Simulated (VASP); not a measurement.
CH₁₀O₆: molecular dynamics (part 1 of 6)

CH₁₀O₆ (disordered cell, 17 atoms in the cell), computed with Kohn-Sham DFT of a periodic cell, LDA, VASP PAW LDA potentials, recommended, no spin polarisation (VASP 6.6.1).

It belongs to a series of runs on one base structure; here: dynamics from the start.

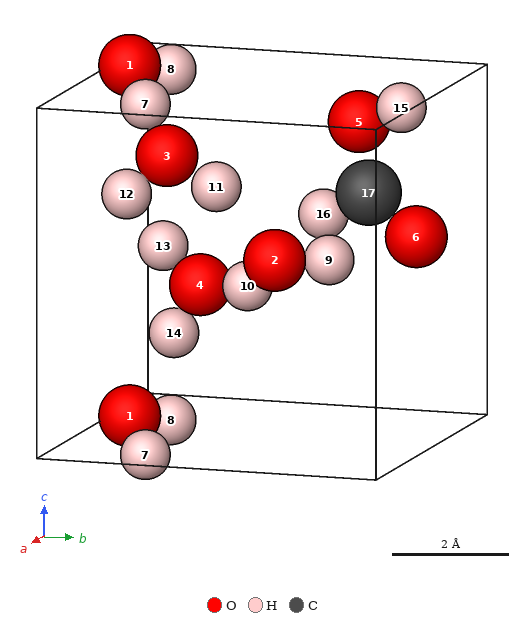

**Figure 1.** The structure as given in the input (spheres-only view of the cell of the calculation, seen slightly off an axis; atoms are numbered from 1 in the order of the input).

## INCAR
```
PREC = Accurate
ENCUT = 520
EDIFF = 1E-5
ISMEAR = -1
SIGMA = 0.02
LREAL = Auto
LASPH = T
NELM = 60
ALGO = Fast
ISIF = 2
LWAVE = F
LCHARG = T
GGA = CA
NBANDS = 39
IBRION = 0
NSW = 40
POTIM = 0.75
TEBEG = 700.0
TEEND = 700.0
ISYM = 0
NELMIN = 4
RANDOM_SEED = 827318 0 0
MDALGO = 3
LANGEVIN_GAMMA = 20 20 20
```

## KPOINTS
```
Automatic mesh
0
Gamma
  1 1 1
```

## POSCAR
```
H10CO6
1.0
    6.1962860000      0.0000000000      0.0000000000
    0.0000000000      6.1962860000      0.0000000000
    0.0000000000      0.0000000000      6.1962860000
O H C
6 10 1
Direct
    0.3721213100      0.0682079100      1.0092002700
    0.6588913400      0.5893198800      0.5380090000
    0.6664913500      0.2744594700      0.8192891800
    0.3822508700      0.2799823800      0.3980748600
    0.2493707900      0.7042041100      0.8647228800
    0.2740968600      0.8806670900      0.5515726100
    0.4908942800      0.1534072500      0.9256827500
    0.2397703700      0.1470628500      0.9777862100
    0.5699206500      0.7206905000      0.5309638300
    0.5793830700      0.4835186200      0.4439685800
    0.6457914000      0.4132546100      0.7350151400
    0.7385454600      0.1795094200      0.7172320300
    0.3471033400      0.1585330000      0.4954838900
    0.3814763200      0.2016411300      0.2559742500
    0.3118805000      0.8488826700      0.9248348000
    0.1611174700      0.5701281100      0.5769210500
    0.2196586100      0.7224625000      0.6575524800
```

Run on 1 thread of AMD EPYC (Zen 3), 64 GiB of memory available, shared host.

Launch command:
```bash
cat potpaw_LDA.64/O/POTCAR potpaw_LDA.64/H/POTCAR potpaw_LDA.64/C/POTCAR > POTCAR
mpirun -np 1 vasp_gam > vasp.out
```

## OSZICAR
```
N       E                     dE             d eps       ncg     rms          rms(c)
DAV:   1     0.430905830629E+03    0.43091E+03   -0.25279E+04    78   0.113E+03
DAV:   2    -0.520191580245E+02   -0.48292E+03   -0.46030E+03   108   0.279E+02
DAV:   3    -0.102478721152E+03   -0.50460E+02   -0.50204E+02    92   0.101E+02
DAV:   4    -0.103353920663E+03   -0.87520E+00   -0.87370E+00   100   0.151E+01
DAV:   5    -0.103368831310E+03   -0.14911E-01   -0.14897E-01   100   0.186E+00    0.179E+01
RMM:   6    -0.950100455462E+02    0.83588E+01   -0.23084E+01    78   0.205E+01    0.668E+00
RMM:   7    -0.946456650004E+02    0.36438E+00   -0.27980E+00    78   0.654E+00    0.421E+00
RMM:   8    -0.944483528485E+02    0.19731E+00   -0.47408E-01    78   0.344E+00    0.780E-01
RMM:   9    -0.944462184967E+02    0.21344E-02   -0.99972E-02    78   0.135E+00    0.365E-01
RMM:  10    -0.944518210470E+02   -0.56026E-02   -0.45622E-02    79   0.786E-01    0.242E-01
RMM:  11    -0.944543779242E+02   -0.25569E-02   -0.82194E-03    78   0.410E-01    0.896E-02
RMM:  12    -0.944553570049E+02   -0.97908E-03   -0.18624E-03    78   0.161E-01    0.437E-02
RMM:  13    -0.944556096207E+02   -0.25262E-03   -0.88663E-04    78   0.114E-01    0.253E-02
RMM:  14    -0.944556413521E+02   -0.31731E-04   -0.15027E-04    79   0.474E-02    0.467E-03
RMM:  15    -0.944556539804E+02   -0.12628E-04   -0.41980E-05    63   0.251E-02    0.666E-03
RMM:  16    -0.944556551197E+02   -0.11393E-05   -0.15047E-05    56   0.149E-02
      1 T=   675. E= -.92972703E+02 F= -.94455655E+02 E0= -.94455655E+02  EK= 0.14830E+01 SP= 0.00E+00 SK= 0.00E+00
       N       E                     dE             d eps       ncg     rms          rms(c)
DAV:   1    -0.943791600398E+02    0.76494E-01   -0.43633E+00    92   0.118E+01    0.691E-01
RMM:   2    -0.943827556577E+02   -0.35956E-02   -0.98919E-02    78   0.168E+00    0.405E-01
RMM:   3    -0.943818121063E+02    0.94355E-03   -0.12315E-02    78   0.581E-01    0.152E-01
RMM:   4    -0.943818445721E+02   -0.32466E-04   -0.21767E-03    80   0.230E-01    0.653E-02
RMM:   5    -0.943818597975E+02   -0.15225E-04   -0.53008E-04    78   0.113E-01    0.224E-02
RMM:   6    -0.943818654345E+02   -0.56370E-05   -0.12433E-04    78   0.520E-02    0.105E-02
RMM:   7    -0.943818696485E+02   -0.42140E-05   -0.29494E-05    63   0.238E-02
      2 T=   613. E= -.93034322E+02 F= -.94381870E+02 E0= -.94381870E+02  EK= 0.13475E+01 SP= 0.00E+00 SK= 0.00E+00
       N       E                     dE             d eps       ncg     rms          rms(c)
DAV:   1    -0.942242762801E+02    0.15759E+00   -0.26533E-01   100   0.397E+00    0.234E-01
RMM:   2    -0.942271537250E+02   -0.28774E-02   -0.35843E-02    78   0.105E+00    0.106E-01
RMM:   3    -0.942272827550E+02   -0.12903E-03   -0.22130E-03    78   0.275E-01    0.744E-02
RMM:   4    -0.942272622405E+02    0.20515E-04   -0.60073E-04    78   0.120E-01    0.293E-02
RMM:   5    -0.942272604692E+02    0.17713E-05   -0.92492E-05    79   0.473E-02
      3 T=   546. E= -.93028219E+02 F= -.94227260E+02 E0= -.94227260E+02  EK= 0.11990E+01 SP= 0.00E+00 SK= 0.00E+00
       N       E                     dE             d eps       ncg     rms          rms(c)
DAV:   1    -0.940667772179E+02    0.16049E+00   -0.17106E-01   100   0.313E+00    0.143E-01
RMM:   2    -0.940688778732E+02   -0.21007E-02   -0.23184E-02    78   0.822E-01    0.814E-02
RMM:   3    -0.940689792635E+02   -0.10139E-03   -0.14566E-03    78   0.220E-01    0.633E-02
RMM:   4    -0.940689652524E+02    0.14011E-04   -0.38461E-04    78   0.956E-02    0.234E-02
RMM:   5    -0.940689639304E+02    0.13219E-05   -0.56273E-05    73   0.362E-02
      4 T=   497. E= -.92977435E+02 F= -.94068964E+02 E0= -.94068964E+02  EK= 0.10915E+01 SP= 0.00E+00 SK= 0.00E+00
       N       E                     dE             d eps       ncg     rms          rms(c)
DAV:   1    -0.939842780389E+02    0.84687E-01   -0.29616E-01    92   0.355E+00    0.169E-01
RMM:   2    -0.939858560749E+02   -0.15780E-02   -0.20264E-02    78   0.773E-01    0.887E-02
RMM:   3    -0.939859133977E+02   -0.57323E-04   -0.14247E-03    78   0.217E-01    0.601E-02
RMM:   4    -0.939858852226E+02    0.28175E-04   -0.29489E-04    78   0.877E-02    0.181E-02
RMM:   5    -0.939858869216E+02   -0.16990E-05   -0.54402E-05    72   0.375E-02
      5 T=   484. E= -.92923010E+02 F= -.93985887E+02 E0= -.93985887E+02  EK= 0.10629E+01 SP= 0.00E+00 SK= 0.00E+00
       N       E                     dE             d eps       ncg     rms          rms(c)
DAV:   1    -0.939877322529E+02   -0.18470E-02   -0.19383E-01    92   0.320E+00    0.155E-01
RMM:   2    -0.939895820172E+02   -0.18498E-02   -0.20977E-02    78   0.779E-01    0.941E-02
RMM:   3    -0.939896272249E+02   -0.45208E-04   -0.12743E-03    78   0.209E-01    0.630E-02
RMM:   4    -0.939896111886E+02    0.16036E-04   -0.27330E-04    78   0.870E-02    0.203E-02
RMM:   5    -0.939896113647E+02   -0.17608E-06   -0.40883E-05    72   0.338E-02
      6 T=   484. E= -.92925608E+02 F= -.93989611E+02 E0= -.93989611E+02  EK= 0.10640E+01 SP= 0.00E+00 SK= 0.00E+00
       N       E                     dE             d eps       ncg     rms          rms(c)
DAV:   1    -0.940400926056E+02   -0.50481E-01   -0.20526E-01    92   0.347E+00    0.178E-01
RMM:   2    -0.940428153735E+02   -0.27228E-02   -0.30396E-02    78   0.932E-01    0.103E-01
RMM:   3    -0.940429141189E+02   -0.98745E-04   -0.18534E-03    78   0.253E-01    0.797E-02
RMM:   4    -0.940428806679E+02    0.33451E-04   -0.38507E-04    78   0.105E-01    0.283E-02
RMM:   5    -0.940428779303E+02    0.27377E-05   -0.50193E-05    75   0.394E-02
      7 T=   506. E= -.92930332E+02 F= -.94042878E+02 E0= -.94042878E+02  EK= 0.11125E+01 SP= 0.00E+00 SK= 0.00E+00
       N       E                     dE             d eps       ncg     rms          rms(c)
DAV:   1    -0.940816014458E+02   -0.38721E-01   -0.24606E-01    92   0.393E+00    0.162E-01
RMM:   2    -0.940852682118E+02   -0.36668E-02   -0.39764E-02    78   0.103E+00    0.113E-01
RMM:   3    -0.940853706496E+02   -0.10244E-03   -0.23243E-03    78   0.282E-01    0.937E-02
RMM:   4    -0.940852875674E+02    0.83082E-04   -0.64295E-04    78   0.128E-01    0.330E-02
RMM:   5    -0.940852818670E+02    0.57004E-05   -0.69612E-05    76   0.444E-02
      8 T=   544. E= -.92889355E+02 F= -.94085282E+02 E0= -.94085282E+02  EK= 0.11959E+01 SP= 0.00E+00 SK= 0.00E+00
       N       E                     dE             d eps       ncg     rms          rms(c)
DAV:   1    -0.940878606488E+02   -0.25731E-02   -0.15691E-01    92   0.352E+00    0.199E-01
RMM:   2    -0.940906974359E+02   -0.28368E-02   -0.33055E-02    78   0.986E-01    0.112E-01
RMM:   3    -0.940907551560E+02   -0.57720E-04   -0.20314E-03    78   0.268E-01    0.828E-02
RMM:   4    -0.940906933670E+02    0.61789E-04   -0.43531E-04    78   0.111E-01    0.334E-02
RMM:   5    -0.940906888436E+02    0.45234E-05   -0.68953E-05    77   0.449E-02
      9 T=   549. E= -.92884284E+02 F= -.94090689E+02 E0= -.94090689E+02  EK= 0.12064E+01 SP= 0.00E+00 SK= 0.00E+00
       N       E                     dE             d eps       ncg     rms          rms(c)
DAV:   1    -0.940836155892E+02    0.70778E-02   -0.13489E-01   100   0.334E+00    0.188E-01
RMM:   2    -0.940862307958E+02   -0.26152E-02   -0.30341E-02    78   0.930E-01    0.116E-01
RMM:   3    -0.940862867380E+02   -0.55942E-04   -0.19986E-03    78   0.262E-01    0.796E-02
RMM:   4    -0.940862449454E+02    0.41793E-04   -0.44552E-04    78   0.110E-01    0.304E-02
RMM:   5    -0.940862417556E+02    0.31897E-05   -0.63921E-05    76   0.431E-02
     10 T=   541. E= -.92897065E+02 F= -.94086242E+02 E0= -.94086242E+02  EK= 0.11892E+01 SP= 0.00E+00 SK= 0.00E+00
       N       E                     dE             d eps       ncg     rms          rms(c)
DAV:   1    -0.940940582166E+02   -0.78133E-02   -0.30818E-01    92   0.394E+00    0.225E-01
RMM:   2    -0.940967106844E+02   -0.26525E-02   -0.32670E-02    78   0.976E-01    0.122E-01
RMM:   3    -0.940967424189E+02   -0.31734E-04   -0.21499E-03    78   0.278E-01    0.765E-02
RMM:   4    -0.940966912734E+02    0.51145E-04   -0.39732E-04    78   0.107E-01    0.281E-02
RMM:   5    -0.940966890054E+02    0.22681E-05   -0.78482E-05    78   0.471E-02
     11 T=   566. E= -.92853848E+02 F= -.94096689E+02 E0= -.94096689E+02  EK= 0.12428E+01 SP= 0.00E+00 SK= 0.00E+00
       N       E                     dE             d eps       ncg     rms          rms(c)
DAV:   1    -0.940938333607E+02    0.28579E-02   -0.25492E-01    92   0.391E+00    0.208E-01
RMM:   2    -0.940968332871E+02   -0.29999E-02   -0.35737E-02    78   0.102E+00    0.136E-01
RMM:   3    -0.940968646840E+02   -0.31397E-04   -0.25792E-03    78   0.294E-01    0.836E-02
RMM:   4    -0.940968380623E+02    0.26622E-04   -0.48168E-04    78   0.115E-01    0.326E-02
RMM:   5    -0.940968386377E+02   -0.57532E-06   -0.86035E-05    77   0.495E-02
     12 T=   586. E= -.92809621E+02 F= -.94096839E+02 E0= -.94096839E+02  EK= 0.12872E+01 SP= 0.00E+00 SK= 0.00E+00
       N       E                     dE             d eps       ncg     rms          rms(c)
DAV:   1    -0.940257103005E+02    0.71128E-01   -0.20783E-01    92   0.376E+00    0.193E-01
RMM:   2    -0.940292249415E+02   -0.35146E-02   -0.39266E-02    78   0.107E+00    0.121E-01
RMM:   3    -0.940293190972E+02   -0.94156E-04   -0.25257E-03    78   0.298E-01    0.848E-02
RMM:   4    -0.940292755708E+02    0.43526E-04   -0.51870E-04    78   0.125E-01    0.319E-02
RMM:   5    -0.940292735749E+02    0.19959E-05   -0.80018E-05    77   0.490E-02
     13 T=   563. E= -.92791216E+02 F= -.94029274E+02 E0= -.94029274E+02  EK= 0.12381E+01 SP= 0.00E+00 SK= 0.00E+00
       N       E                     dE             d eps       ncg     rms          rms(c)
DAV:   1    -0.939260373891E+02    0.10324E+00   -0.23228E-01    92   0.391E+00    0.233E-01
RMM:   2    -0.939286385938E+02   -0.26012E-02   -0.34815E-02    78   0.103E+00    0.114E-01
RMM:   3    -0.939286977884E+02   -0.59195E-04   -0.22228E-03    78   0.286E-01    0.711E-02
RMM:   4    -0.939286684275E+02    0.29361E-04   -0.41611E-04    78   0.113E-01    0.262E-02
RMM:   5    -0.939286692711E+02   -0.84357E-06   -0.68699E-05    78   0.463E-02
     14 T=   505. E= -.92818421E+02 F= -.93928669E+02 E0= -.93928669E+02  EK= 0.11102E+01 SP= 0.00E+00 SK= 0.00E+00
       N       E                     dE             d eps       ncg     rms          rms(c)
DAV:   1    -0.938752011107E+02    0.53467E-01   -0.27198E-01    92   0.391E+00    0.215E-01
RMM:   2    -0.938782583604E+02   -0.30572E-02   -0.36632E-02    78   0.105E+00    0.113E-01
RMM:   3    -0.938783778753E+02   -0.11951E-03   -0.23301E-03    78   0.290E-01    0.837E-02
RMM:   4    -0.938783261460E+02    0.51729E-04   -0.48257E-04    78   0.121E-01    0.299E-02
RMM:   5    -0.938783250796E+02    0.10663E-05   -0.71621E-05    78   0.482E-02
     15 T=   485. E= -.92811892E+02 F= -.93878325E+02 E0= -.93878325E+02  EK= 0.10664E+01 SP= 0.00E+00 SK= 0.00E+00
       N       E                     dE             d eps       ncg     rms          rms(c)
DAV:   1    -0.938816855783E+02   -0.33594E-02   -0.18146E-01    92   0.364E+00    0.178E-01
RMM:   2    -0.938846641351E+02   -0.29786E-02   -0.33620E-02    78   0.994E-01    0.106E-01
RMM:   3    -0.938847376345E+02   -0.73499E-04   -0.20504E-03    78   0.270E-01    0.772E-02
RMM:   4    -0.938846865304E+02    0.51104E-04   -0.42321E-04    78   0.111E-01    0.274E-02
RMM:   5    -0.938846838650E+02    0.26653E-05   -0.76303E-05    78   0.470E-02
     16 T=   494. E= -.92798995E+02 F= -.93884684E+02 E0= -.93884684E+02  EK= 0.10857E+01 SP= 0.00E+00 SK= 0.00E+00
       N       E                     dE             d eps       ncg     rms          rms(c)
DAV:   1    -0.939050638019E+02   -0.20377E-01   -0.25112E-01    92   0.395E+00    0.170E-01
RMM:   2    -0.939081074482E+02   -0.30436E-02   -0.33819E-02    78   0.102E+00    0.105E-01
RMM:   3    -0.939082086697E+02   -0.10122E-03   -0.20603E-03    78   0.278E-01    0.794E-02
RMM:   4    -0.939081627068E+02    0.45963E-04   -0.47094E-04    78   0.119E-01    0.242E-02
RMM:   5    -0.939081618700E+02    0.83685E-06   -0.62692E-05    76   0.437E-02
     17 T=   500. E= -.92810390E+02 F= -.93908162E+02 E0= -.93908162E+02  EK= 0.10978E+01 SP= 0.00E+00 SK= 0.00E+00
       N       E                     dE             d eps       ncg     rms          rms(c)
DAV:   1    -0.939274280657E+02   -0.19265E-01   -0.15900E-01    92   0.353E+00    0.171E-01
RMM:   2    -0.939304252321E+02   -0.29972E-02   -0.33432E-02    78   0.102E+00    0.932E-02
RMM:   3    -0.939305472416E+02   -0.12201E-03   -0.19307E-03    78   0.271E-01    0.730E-02
RMM:   4    -0.939305025467E+02    0.44695E-04   -0.37727E-04    78   0.107E-01    0.226E-02
RMM:   5    -0.939305007711E+02    0.17756E-05   -0.56340E-05    77   0.419E-02
     18 T=   513. E= -.92803173E+02 F= -.93930501E+02 E0= -.93930501E+02  EK= 0.11273E+01 SP= 0.00E+00 SK= 0.00E+00
       N       E                     dE             d eps       ncg     rms          rms(c)
DAV:   1    -0.939069953909E+02    0.23507E-01   -0.17059E-01    92   0.358E+00    0.160E-01
RMM:   2    -0.939102152842E+02   -0.32199E-02   -0.35653E-02    78   0.104E+00    0.105E-01
RMM:   3    -0.939103013181E+02   -0.86034E-04   -0.21272E-03    78   0.278E-01    0.832E-02
RMM:   4    -0.939102399363E+02    0.61382E-04   -0.50614E-04    78   0.119E-01    0.308E-02
RMM:   5    -0.939102345906E+02    0.53457E-05   -0.69836E-05    78   0.448E-02
     19 T=   518. E= -.92772281E+02 F= -.93910235E+02 E0= -.93910235E+02  EK= 0.11380E+01 SP= 0.00E+00 SK= 0.00E+00
       N       E                     dE             d eps       ncg     rms          rms(c)
DAV:   1    -0.938617644658E+02    0.48475E-01   -0.19459E-01    92   0.382E+00    0.204E-01
RMM:   2    -0.938657400689E+02   -0.39756E-02   -0.45287E-02    78   0.115E+00    0.133E-01
RMM:   3    -0.938658138669E+02   -0.73798E-04   -0.26476E-03    78   0.308E-01    0.104E-01
RMM:   4    -0.938657101290E+02    0.10374E-03   -0.77112E-04    78   0.145E-01    0.357E-02
RMM:   5    -0.938657015242E+02    0.86048E-05   -0.72148E-05    75   0.473E-02
     20 T=   497. E= -.92772497E+02 F= -.93865702E+02 E0= -.93865702E+02  EK= 0.10932E+01 SP= 0.00E+00 SK= 0.00E+00
       N       E                     dE             d eps       ncg     rms          rms(c)
DAV:   1    -0.937904832465E+02    0.75227E-01   -0.15592E-01    92   0.349E+00    0.173E-01
RMM:   2    -0.937937551947E+02   -0.32719E-02   -0.36919E-02    78   0.103E+00    0.115E-01
RMM:   3    -0.937937981518E+02   -0.42957E-04   -0.21733E-03    78   0.275E-01    0.900E-02
RMM:   4    -0.937937009709E+02    0.97181E-04   -0.70064E-04    78   0.129E-01    0.323E-02
RMM:   5    -0.937936988235E+02    0.21474E-05   -0.81479E-05    78   0.454E-02
     21 T=   480. E= -.92737844E+02 F= -.93793699E+02 E0= -.93793699E+02  EK= 0.10559E+01 SP= 0.00E+00 SK= 0.00E+00
       N       E                     dE             d eps       ncg     rms          rms(c)
DAV:   1    -0.937303433099E+02    0.63358E-01   -0.21658E-01    92   0.363E+00    0.199E-01
RMM:   2    -0.937334157083E+02   -0.30724E-02   -0.36541E-02    78   0.102E+00    0.117E-01
RMM:   3    -0.937334844654E+02   -0.68757E-04   -0.21927E-03    78   0.276E-01    0.873E-02
RMM:   4    -0.937334219238E+02    0.62542E-04   -0.58310E-04    78   0.123E-01    0.323E-02
RMM:   5    -0.937334203395E+02    0.15843E-05   -0.78070E-05    77   0.470E-02
     22 T=   464. E= -.92713209E+02 F= -.93733420E+02 E0= -.93733420E+02  EK= 0.10202E+01 SP= 0.00E+00 SK= 0.00E+00
       N       E                     dE             d eps       ncg     rms          rms(c)
DAV:   1    -0.937206066974E+02    0.12815E-01   -0.16413E-01    85   0.323E+00    0.209E-01
RMM:   2    -0.937223516873E+02   -0.17450E-02   -0.24889E-02    78   0.871E-01    0.105E-01
RMM:   3    -0.937224067351E+02   -0.55048E-04   -0.16615E-03    78   0.243E-01    0.672E-02
RMM:   4    -0.937223946531E+02    0.12082E-04   -0.28863E-04    78   0.925E-02    0.283E-02
RMM:   5    -0.937223967550E+02   -0.21020E-05   -0.50590E-05    73   0.388E-02
     23 T=   461. E= -.92708591E+02 F= -.93722397E+02 E0= -.93722397E+02  EK= 0.10138E+01 SP= 0.00E+00 SK= 0.00E+00
       N       E                     dE             d eps       ncg     rms          rms(c)
DAV:   1    -0.937764467068E+02   -0.54052E-01   -0.33757E-01    85   0.400E+00    0.235E-01
RMM:   2    -0.937791349828E+02   -0.26883E-02   -0.35195E-02    78   0.987E-01    0.129E-01
RMM:   3    -0.937791637373E+02   -0.28755E-04   -0.22394E-03    78   0.277E-01    0.871E-02
RMM:   4    -0.937790968027E+02    0.66935E-04   -0.43253E-04    78   0.111E-01    0.290E-02
RMM:   5    -0.937790953737E+02    0.14290E-05   -0.73106E-05    77   0.468E-02
     24 T=   496. E= -.92689918E+02 F= -.93779095E+02 E0= -.93779095E+02  EK= 0.10892E+01 SP= 0.00E+00 SK= 0.00E+00
       N       E                     dE             d eps       ncg     rms          rms(c)
DAV:   1    -0.938417434396E+02   -0.62647E-01   -0.21695E-01    92   0.352E+00    0.178E-01
RMM:   2    -0.938439210384E+02   -0.21776E-02   -0.25054E-02    78   0.864E-01    0.109E-01
RMM:   3    -0.938439555800E+02   -0.34542E-04   -0.15781E-03    78   0.241E-01    0.720E-02
RMM:   4    -0.938439239633E+02    0.31617E-04   -0.34024E-04    78   0.100E-01    0.190E-02
RMM:   5    -0.938439269065E+02   -0.29432E-05   -0.50352E-05    73   0.396E-02
     25 T=   537. E= -.92663772E+02 F= -.93843927E+02 E0= -.93843927E+02  EK= 0.11802E+01 SP= 0.00E+00 SK= 0.00E+00
       N       E                     dE             d eps       ncg     rms          rms(c)
DAV:   1    -0.938588011567E+02   -0.14877E-01   -0.28197E-01    92   0.373E+00    0.240E-01
RMM:   2    -0.938611140569E+02   -0.23129E-02   -0.32611E-02    78   0.952E-01    0.132E-01
RMM:   3    -0.938611192559E+02   -0.51990E-05   -0.25427E-03    78   0.277E-01    0.795E-02
```

Timing: the LDA dynamics run behind this (17 atoms in its input) needed 2.8 min of wall time on one MPI rank of AMD EPYC 7R13 (Zen 3). The machine was shared with other jobs.
